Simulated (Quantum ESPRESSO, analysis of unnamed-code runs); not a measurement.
# Vibrations at O_i in Si (Fd-3m) from displaced atoms (Quantum ESPRESSO)

Aim: the highest vibrational modes at O_i in Si (Fd-3m), charge 0, from forces under small displacements. Model: a cell of 64 host atoms with 1 O put in.

Calculated with Quantum ESPRESSO 7.5; Quantum ESPRESSO plane-wave DFT, LDA, GBRV 1.5 LDA potentials; relaxation and finite-displacement force constants of a defect supercell.

## 1. Set-up

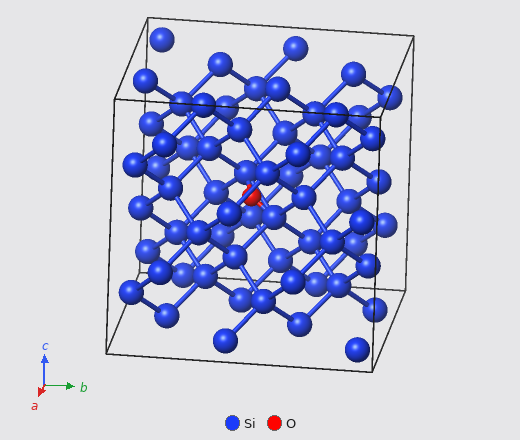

The starting structure, seen slightly off an axis (silicon blue, oxygen red). Bonds to atoms that aren't drawn are left out.

The cell holds 65 atoms: 64 Si and 1 O. Cell: a = 10.801 Å, b = 10.801 Å, c = 10.801 Å, α = 90.0°, β = 90.0°, γ = 90.0°. It derives from Si. Nearest the centre at fractional (0.438, 0.438, 0.562): O65 at 0.43 Å, Si57 at 1.18 Å, Si16 at 1.18 Å, Si61 at 2.93 Å, Si12 at 2.94 Å, Si27 at 2.95 Å, Si42 at 2.95 Å, Si38 at 2.95 Å.

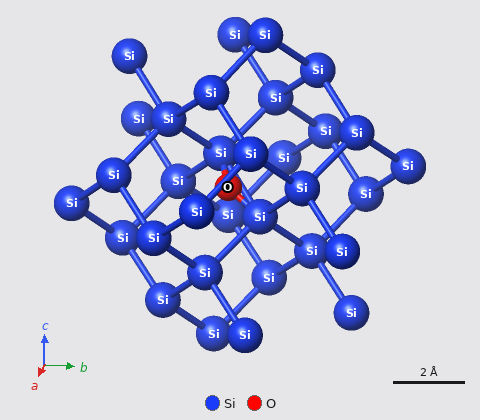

The atoms within 5 Å of the centre.

The host's cell was relaxed beforehand at this level; the supercell's shortest repeat is 10.8 Å, and it is sampled at the zone centre.

## 2. Relaxation

Harmonic modes want a structure without forces; the start is slightly displaced and has no symmetry.

pw.in

```
&CONTROL
  calculation = 'relax'
  prefix = 'pwscf'
  outdir = './tmp'
  pseudo_dir = './pseudo'
  tprnfor = .true.
  disk_io = 'low'
  nstep = 90
  forc_conv_thr = 0.00047
  etot_conv_thr = 0.0001
/
&SYSTEM
  ibrav = 0
  A = 10.80077752
  nat = 65
  ntyp = 2
  ecutwfc = 45
  ecutrho = 360
  nbnd = 139
  occupations = 'smearing'
  smearing = 'fd'
  degauss = 0.00073499
  nosym = .true.
/
&ELECTRONS
  conv_thr = 6d-08
  electron_maxstep = 100
  mixing_beta = 0.5
/
&IONS
  ion_dynamics = 'bfgs'
/
ATOMIC_SPECIES
Si    28.0850 si_lda_v1.uspp.F.UPF
O     15.9990 o_lda_v1.2.uspp.F.UPF
CELL_PARAMETERS alat
   0.9999999997    0.0000000000    0.0000000000
   0.0000000000    0.9999999997    0.0000000000
   0.0000000000    0.0000000000    0.9999999997
ATOMIC_POSITIONS alat
Si     0.0000017084    0.0004148945   -0.0003807196
Si    -0.0012368441    0.2493685582    0.2486228122
Si     0.2500835267    0.0018612761    0.2493164290
Si     0.2491382913    0.2506802871    0.0004956407
Si     0.1251463981    0.1237077763    0.1249593754
Si     0.1259656293    0.3731331696    0.3743644682
Si     0.3723596028    0.1232091043    0.3724422187
Si     0.3746735079    0.3732397843    0.1253767289
Si     0.0002176942   -0.0002596076    0.4965047519
Si    -0.0007481307    0.2499326423    0.7501573620
Si     0.2478749643   -0.0006634984    0.7486410433
Si     0.2488766957    0.2514733642    0.4988785046
Si     0.1249548342    0.1262282308    0.6241895020
Si     0.1248448695    0.3751534113    0.8750885792
Si     0.3732986559    0.1251057427    0.8768871186
Si     0.3728513425    0.3761935010    0.6251657574
Si    -0.0008908670    0.5027781562    0.0010586178
Si    -0.0016655591    0.7501034871    0.2508009000
Si     0.2497378214    0.5009484180    0.2499076214
Si     0.2509266659    0.7519978040   -0.0009383522
Si     0.1252821166    0.6243565634    0.1251767489
Si     0.1233512374    0.8741954721    0.3747275251
Si     0.3762481932    0.6265904714    0.3731618992
Si     0.3738964094    0.8758984120    0.1222329495
Si    -0.0006432452    0.4998648888    0.5017457283
Si     0.0009574365    0.7495455694    0.7494881257
Si     0.2496525313    0.5021158606    0.7494055635
Si     0.2495782520    0.7504896716    0.4998322752
Si     0.1247260138    0.6234527957    0.6249839989
Si     0.1243839593    0.8766195051    0.8759070018
Si     0.3749664695    0.6259282400    0.8745279927
Si     0.3764611813    0.8749925009    0.6258101947
Si     0.4982072216    0.0004814654   -0.0023445591
Si     0.4971733576    0.2495771458    0.2487501904
Si     0.7502278345    0.0031174931    0.2488449120
Si     0.7491334738    0.2502852626    0.0006846914
Si     0.6247550090    0.1247140062    0.1259755727
Si     0.6257220418    0.3735644424    0.3748900337
Si     0.8750490057    0.1235355434    0.3753608615
Si     0.8738084793    0.3763499953    0.1252676833
Si     0.5001240277   -0.0008208136    0.4998352758
Si     0.4972255520    0.2484287138    0.7505039077
Si     0.7470438695    0.0011757605    0.7475750404
Si     0.7510509498    0.2488257830    0.5010818540
Si     0.6251818634    0.1228656606    0.6267348037
Si     0.6270022267    0.3749086108    0.8746195879
Si     0.8747779783    0.1236457192    0.8765257048
Si     0.8742460374    0.3749289072    0.6238982786
Si     0.4991305165    0.4982255093    0.0017458039
Si     0.4997860047    0.7513414610    0.2500185050
Si     0.7490356199    0.4995463030    0.2492219573
Si     0.7500110533    0.7494788333   -0.0004165280
Si     0.6230854506    0.6238794611    0.1272971367
Si     0.6240677986    0.8735360860    0.3754684750
Si     0.8769544038    0.6229806670    0.3747104071
Si     0.8741222122    0.8725543154    0.1260206580
Si     0.4999674412    0.5000992175    0.4989551980
Si     0.5006315990    0.7492510296    0.7498015374
Si     0.7484608595    0.4983110898    0.7518547716
Si     0.7492957384    0.7504050822    0.4999530721
Si     0.6243873422    0.6242945492    0.6258750515
Si     0.6245807694    0.8747896765    0.8750308608
Si     0.8766339214    0.6259450859    0.8755313507
Si     0.8742173180    0.8730807369    0.6263186964
O      0.4664521909    0.4096945856    0.5632525621
K_POINTS gamma
```

Run with:

```sh
OMP_NUM_THREADS=1 mpirun -n 4 pw.x -in pw.in > pw.out
```

Log:

```text
[shortened: banners, details of potentials and solvers, and blank lines are left out]
     gamma-point specific algorithms are used
     bravais-lattice index     =            0
     lattice parameter (alat)  =      20.4105  a.u.
     unit-cell volume          =    8502.7941 (a.u.)^3
     number of atoms/cell      =           65
     number of atomic types    =            2
     number of electrons       =       262.00
     number of Kohn-Sham states=          139
     kinetic-energy cutoff     =      45.0000  Ry
     charge density cutoff     =     360.0000  Ry
     scf convergence threshold =      6.0E-08
     mixing beta               =       0.5000
     number of iterations used =            8  plain     mixing
     energy convergence thresh.=      1.0E-04
     force convergence thresh. =      4.7E-04
     Exchange-correlation= SLA  PZ   NOGX NOGC
                           (   1   1   0   0   0   0   0)
     nstep                     =           90
     crystal axes: (cart. coord. in units of alat)
               a(1) = (   1.000000   0.000000   0.000000 )
               a(2) = (   0.000000   1.000000   0.000000 )
               a(3) = (   0.000000   0.000000   1.000000 )
     PseudoPot. # 1 for Si read from file:
     si_lda_v1.uspp.F.UPF
     Pseudo is Ultrasoft + core correction, Zval =  4.0
[...]
PseudoPot. # 2 for O  read from file:
     o_lda_v1.2.uspp.F.UPF
     Pseudo is Ultrasoft + core correction, Zval =  6.0
[...]
atomic species   valence    mass     pseudopotential
     Si                4.00    28.08500     Si( 1.00)
     O                 6.00    15.99900     O ( 1.00)
     No symmetry found
     site n.     atom                  positions (alat units)
         1        Si     tau(   1) = (   0.0000017   0.0004149  -0.0003807  )
         2        Si     tau(   2) = (  -0.0012368   0.2493686   0.2486228  )
         3        Si     tau(   3) = (   0.2500835   0.0018613   0.2493164  )
         4        Si     tau(   4) = (   0.2491383   0.2506803   0.0004956  )
[...]
number of k points=     1  Fermi-Dirac smearing, width (Ry)=  0.0007
                       cart. coord. in units 2pi/alat
        k(    1) = (   0.0000000   0.0000000   0.0000000), wk =   2.0000000
     Dense  grid:   490422 G-vectors     FFT dimensions: ( 125, 125, 125)
     Smooth grid:   173486 G-vectors     FFT dimensions: (  90,  90,  90)
     starting charge     261.9614, renormalised to     262.0000
     Self-consistent Calculation
     iteration #  1     ecut=    45.00 Ry     beta= 0.50
     total energy              =    -647.10866084 Ry
     estimated scf accuracy    <       2.99752341 Ry
     iteration #  2     ecut=    45.00 Ry     beta= 0.50
     total energy              =    -647.31043827 Ry
     estimated scf accuracy    <       0.52521994 Ry
     iteration #  3     ecut=    45.00 Ry     beta= 0.50
     total energy              =    -647.33965364 Ry
     estimated scf accuracy    <       0.16556408 Ry
[...]
[... 178 further cycles ...]
[...]
estimated scf accuracy    <       0.00000027 Ry
     iteration #  4     ecut=    45.00 Ry     beta= 0.50
     total energy              =    -648.19354868 Ry
     estimated scf accuracy    <       0.00000006 Ry
     iteration #  5     ecut=    45.00 Ry     beta= 0.50
     total energy              =    -648.19354868 Ry
     estimated scf accuracy    <          2.4E-09 Ry
     iteration #  6     ecut=    45.00 Ry     beta= 0.50
     End of self-consistent calculation
          k = 0.0000 0.0000 0.0000 ( 21694 PWs)   bands (ev):
   -14.1357  -5.7958  -5.0349  -4.7495  -4.7492  -4.7225  -4.7217  -4.5298
    -4.3591  -3.7878  -3.7878  -3.7697  -3.7693  -3.7620  -3.7538  -3.7535
    -3.7296  -3.7232  -3.7215  -3.5420  -3.5051  -3.4436  -3.4426  -2.9600
    -2.8577  -1.6364  -1.6346  -1.6243  -1.6191  -1.5873  -1.5405  -1.4908
[...]
the Fermi energy is     6.4796 ev
!    total energy              =    -648.19354869 Ry
     estimated scf accuracy    <          4.2E-10 Ry
     smearing contrib. (-TS)   =      -0.00000000 Ry
     internal energy E=F+TS    =    -648.19354869 Ry
     The total energy is F=E-TS. E is the sum of the following terms:
     one-electron contribution =     134.95814391 Ry
     hartree contribution      =      55.48089702 Ry
     xc contribution           =    -284.45135629 Ry
     ewald contribution        =    -554.18123333 Ry
     convergence has been achieved in   6 iterations
     Forces acting on atoms (cartesian axes, Ry/au):
     atom    1 type  1   force =    -0.00013513   -0.00005657    0.00006863
     atom    2 type  1   force =     0.00004173   -0.00017027    0.00002267
     atom    3 type  1   force =     0.00004854    0.00005088   -0.00005651
     atom    4 type  1   force =     0.00002158   -0.00000901   -0.00003962
[...]
Total force =     0.001850     Total SCF correction =     0.000038
     Energy error            =      6.1E-06 Ry
     Gradient error          =      6.1E-04 Ry/Bohr
     number of scf cycles    =  23
     number of bfgs steps    =  22
     energy             old  =    -648.1935425610 Ry
     energy             new  =    -648.1935486856 Ry
     CASE: energy            _new < energy            _old
     new trust radius        =       0.0017247936 bohr
     new conv_thr            =       0.0000000006 Ry
ATOMIC_POSITIONS (alat)
Si              -0.0007339949       -0.0002260722        0.0001163985
Si              -0.0020997454        0.2492824238        0.2518693713
Si               0.2523198983        0.0019902337        0.2502569233
Si               0.2478083426        0.2487525082        0.0025107018
[...]
Self-consistent Calculation
     iteration #  1     ecut=    45.00 Ry     beta= 0.50
     total energy              =    -648.19355367 Ry
     estimated scf accuracy    <       0.00000132 Ry
     iteration #  2     ecut=    45.00 Ry     beta= 0.50
     total energy              =    -648.19355365 Ry
     estimated scf accuracy    <       0.00000038 Ry
     iteration #  3     ecut=    45.00 Ry     beta= 0.50
     total energy              =    -648.19355361 Ry
     estimated scf accuracy    <       0.00000031 Ry
     iteration #  4     ecut=    45.00 Ry     beta= 0.50
     total energy              =    -648.19355366 Ry
     estimated scf accuracy    <       0.00000003 Ry
     iteration #  5     ecut=    45.00 Ry     beta= 0.50
     total energy              =    -648.19355366 Ry
     estimated scf accuracy    <          3.2E-09 Ry
     iteration #  6     ecut=    45.00 Ry     beta= 0.50
     End of self-consistent calculation
          k = 0.0000 0.0000 0.0000 ( 21694 PWs)   bands (ev):
   -14.1335  -5.7959  -5.0344  -4.7493  -4.7490  -4.7224  -4.7217  -4.5305
    -4.3589  -3.7877  -3.7877  -3.7695  -3.7690  -3.7620  -3.7537  -3.7535
    -3.7294  -3.7231  -3.7215  -3.5427  -3.5054  -3.4436  -3.4426  -2.9598
    -2.8570  -1.6364  -1.6345  -1.6243  -1.6191  -1.5878  -1.5409  -1.4908
[...]
the Fermi energy is     6.4797 ev
!    total energy              =    -648.19355366 Ry
     estimated scf accuracy    <          2.5E-10 Ry
     smearing contrib. (-TS)   =      -0.00000000 Ry
     internal energy E=F+TS    =    -648.19355366 Ry
     The total energy is F=E-TS. E is the sum of the following terms:
     one-electron contribution =     134.96756123 Ry
     hartree contribution      =      55.47646245 Ry
     xc contribution           =    -284.45109630 Ry
     ewald contribution        =    -554.18648104 Ry
     convergence has been achieved in   6 iterations
     Forces acting on atoms (cartesian axes, Ry/au):
     atom    1 type  1   force =    -0.00003229   -0.00008549    0.00012748
     atom    2 type  1   force =     0.00000316   -0.00014175    0.00003874
     atom    3 type  1   force =    -0.00000245   -0.00001669   -0.00011701
     atom    4 type  1   force =     0.00003673    0.00004180    0.00001638
[...]
Total force =     0.001564     Total SCF correction =     0.000024
     Energy error            =      5.0E-06 Ry
     Gradient error          =      3.3E-04 Ry/Bohr
     bfgs converged in  24 scf cycles and  23 bfgs steps
     (criteria: energy <  1.0E-04 Ry, force <  4.7E-04 Ry/Bohr)
     End of BFGS Geometry Optimization
     Final energy             =    -648.1935536621 Ry
Begin final coordinates
ATOMIC_POSITIONS (alat)
Si              -0.0007339949       -0.0002260722        0.0001163985
Si              -0.0020997454        0.2492824238        0.2518693713
Si               0.2523198983        0.0019902337        0.2502569233
Si               0.2478083426        0.2487525082        0.0025107018
[...]
End final coordinates
   JOB DONE.
```

Run time: 20 min. Hardware: 4 MPI ranks of Arm Neoverse V1, shared host; peak memory 3.5 GiB; 78 min of CPU time.

Step by step (22 of 24):

```csv
step,energy less that of the first step (eV)
0,0.0000
1,-9.8828
2,-10.3646
3,-10.7659
4,-10.8435
5,-10.9005
7,-11.0034
8,-11.0226
9,-11.0449
10,-11.0611
11,-11.0649
12,-11.0688
13,-11.0728
14,-11.0750
15,-11.0770
16,-11.0783
18,-11.0801
19,-11.0805
20,-11.0807
21,-11.0808
22,-11.0809
23,-11.0810
```

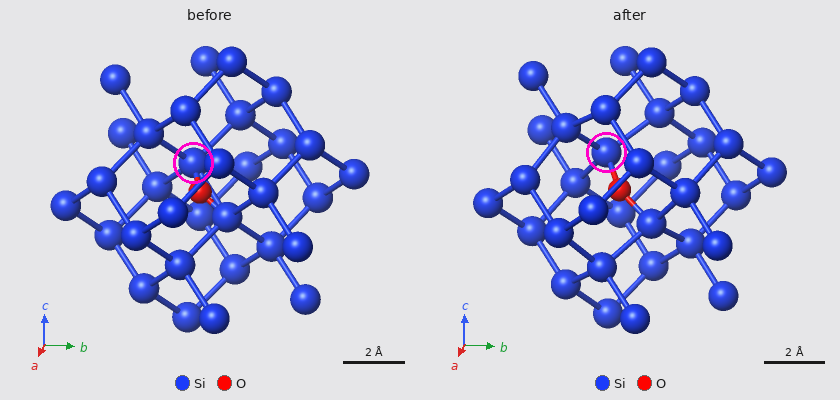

Before and after: the atoms that start within 5 Å of the centre. Si16, which moves most, is ringed if it is among them.

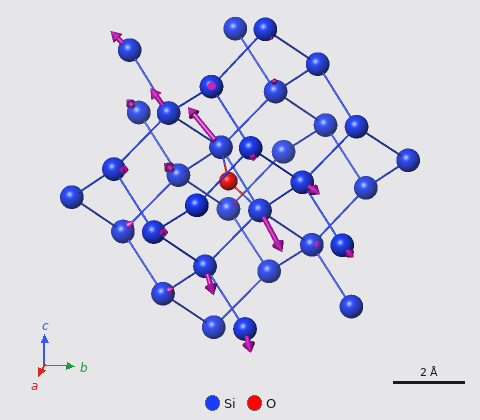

Displacements in the relaxation near the centre, exaggerated; the longest in the cell stands for 0.41 Å.

The atoms that moved most (Å):

```csv
atom,dx,dy,dz,length
Si16,-0.190,-0.278,0.232,0.409
Si57,0.263,0.206,-0.224,0.402
Si38,0.126,0.076,-0.149,0.209
Si42,-0.040,-0.124,0.143,0.194
Si51,0.120,0.053,-0.109,0.170
Si15,-0.035,-0.120,0.097,0.158
Si61,0.081,0.111,-0.036,0.142
Si12,-0.092,-0.092,0.033,0.134
```

From the first step to the last the energy fell by 11.081 eV, and the largest move was 0.41 Å (Si16 and 1 other atom alike).

## 3. Displaced atoms

Forces at +u and −u give one row of force constants by a central difference; the threshold is tighter, since small differences of forces are read.

5 atoms, the light atom and those nearest to it (Si16, Si38, Si42, Si57 and O65) are moved by ±0.015 Å along x, y and z, one at a time: 30 runs. The first:

pw.in

```
&CONTROL
  calculation = 'scf'
  prefix = 'pwscf'
  outdir = './tmp'
  pseudo_dir = './pseudo'
  tprnfor = .true.
  disk_io = 'low'
/
&SYSTEM
  ibrav = 0
  A = 10.80077752
  nat = 65
  ntyp = 2
  ecutwfc = 45
  ecutrho = 360
  nbnd = 139
  occupations = 'smearing'
  smearing = 'fd'
  degauss = 0.00073499
  nosym = .true.
/
&ELECTRONS
  conv_thr = 1d-09
  electron_maxstep = 100
  mixing_beta = 0.5
  startingpot = 'file'
  startingwfc = 'file'
/
ATOMIC_SPECIES
Si    28.0850 si_lda_v1.uspp.F.UPF
O     15.9990 o_lda_v1.2.uspp.F.UPF
CELL_PARAMETERS alat
   0.9999999997    0.0000000000    0.0000000000
   0.0000000000    0.9999999997    0.0000000000
   0.0000000000    0.0000000000    0.9999999997
ATOMIC_POSITIONS alat
Si    -0.0007339949   -0.0002260722    0.0001163985
Si    -0.0020997454    0.2492824238    0.2518693713
[... 13 atom lines left out ...]
Si     0.3566374782    0.3504662393    0.6466795270
[... 6 atom lines left out ...]
Si     0.3732582048    0.6277960005    0.3725641662
[... 3 atom lines left out ...]
Si     0.2463217852    0.5011067312    0.7524684479
[... 29 atom lines left out ...]
Si     0.5242730638    0.5191791742    0.4782441341
[... 3 atom lines left out ...]
Si     0.6318886548    0.6345263899    0.6225316419
[... 3 atom lines left out ...]
O      0.4670062733    0.4085810725    0.5635217537
K_POINTS gamma
```

Log:

```text
[shortened: banners, details of potentials and solvers, and blank lines are left out]
[banner, memory and clock lines left out]
     gamma-point specific algorithms are used
     bravais-lattice index     =            0
     lattice parameter (alat)  =      20.4105  a.u.
     unit-cell volume          =    8502.7941 (a.u.)^3
     number of atoms/cell      =           65
     number of atomic types    =            2
     number of electrons       =       262.00
     number of Kohn-Sham states=          139
     kinetic-energy cutoff     =      45.0000  Ry
     charge density cutoff     =     360.0000  Ry
     scf convergence threshold =      1.0E-09
     mixing beta               =       0.5000
     number of iterations used =            8  plain     mixing
     Exchange-correlation= SLA  PZ   NOGX NOGC
                           (   1   1   0   0   0   0   0)
     crystal axes: (cart. coord. in units of alat)
               a(1) = (   1.000000   0.000000   0.000000 )
[...]
The initial density is read from file :
     ./tmp/pwscf.save/charge-density
     Self-consistent Calculation
     iteration #  1     ecut=    45.00 Ry     beta= 0.50
     total energy              =    -648.19207853 Ry
     estimated scf accuracy    <       0.00335900 Ry
     iteration #  2     ecut=    45.00 Ry     beta= 0.50
[...]
total energy              =    -648.19333961 Ry
     estimated scf accuracy    <          1.9E-09 Ry
     iteration # 11     ecut=    45.00 Ry     beta= 0.50
[...]
k = 0.0000 0.0000 0.0000 ( 21694 PWs)   bands (ev):
   -14.1982  -5.7953  -5.0459  -4.7489  -4.7486  -4.7222  -4.7208  -4.5299
[...]
the Fermi energy is     6.4803 ev
!    total energy              =    -648.19333961 Ry
     estimated scf accuracy    <          4.9E-10 Ry
[...]
convergence has been achieved in  11 iterations
     Forces acting on atoms (cartesian axes, Ry/au):
     atom    1 type  1   force =    -0.00007128   -0.00006544    0.00009640
[...]
Total force =     0.020037     Total SCF correction =     0.000045
```

Wall time 59 s (4 MPI ranks); peak memory 2.7 GiB; 3.9 min of CPU time.

Force on O65 when it is itself moved (eV/Å):

```csv
move,Fx,Fy,Fz
−x,0.3116,0.2449,-0.2653
+x,-0.2990,-0.2440,0.2587
−y,0.2416,0.2935,-0.2559
+y,-0.2472,-0.3109,0.2704
−z,-0.2600,-0.2680,0.2749
+z,0.2639,0.2582,-0.2705
```

The 30 runs took 30 min together.

## 4. The modes

The force constants among the moved atoms are symmetrised, corrected on the diagonal by the sum over all atoms, weighted by the masses and diagonalised.

Frequencies (cm⁻¹): 119, 180, 186, 245, 257, 346, 349, 388, 391, 392, 395, 480, 480, 602, 1067.

The highest, neighbours within 1.3 cm⁻¹ together:

```csv
mode (cm⁻¹),modes,mostly on,share
1067,1,O65,0.79
602,1,2 Si atoms,0.90
480,2,4 Si atoms,1.00
395,1,4 Si atoms,1.00
391,2,4 Si atoms,0.99
388,1,4 Si atoms,0.99
349,1,4 Si atoms,1.00
346,1,4 Si atoms,1.00
```

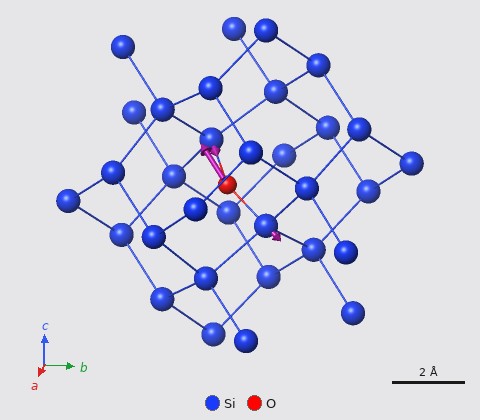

Displacements in the mode at 1067 cm⁻¹; arrows are exaggerated.

With one mass changed (modes that lie mostly on that atom and can be followed):

```csv
atom,new mass (u),mode (cm⁻¹),with the new mass (cm⁻¹),old over new
O65,17.999,1067,1019,1.047
O65,17.999,180,172,1.050
O65,17.999,119,112,1.060
```

## 5. Summary of results

```
atoms displaced      : 5
highest modes        : 1067, 602, 480 (2 modes), 395 cm⁻¹
highest mode lies on : O65, share 0.79
```

The highest mode lies at 1067 cm⁻¹, with a share of 0.79 on O65. In the relaxed cell the nearest neighbours of O65 are Si16 at 1.63 Å, Si57 at 1.63 Å and Si42 at 2.86 Å. A mass of 18.00 u on O65 moves the 1067 cm⁻¹ mode to 1019 cm⁻¹, a ratio of 1.047 against 1.061 for the atom alone on a fixed wall. The host's spectrum isn't part of this session; modes inside it are discrete here only because the other atoms are held. The runs told in this session's steps took 49 min of wall time together, on 4 MPI ranks. Limits: harmonic modes at zero temperature, one cell at the zone centre, and LDA's own bond lengths, which move frequencies by a few per cent; hydrogen in a bridge or a short hydrogen bond is strongly anharmonic, and modes on the outer displaced atoms depend on the cut.

[Logs are printed without paths, hosts, clocks, repeated set-up lines and the standing remarks that a program may print on its own settings, such as how far it seeks lower states.]

[Hosts, paths, dates, database ids (printed as entryN), source tags and the programs' standing remarks are cut or masked in the printed files.]
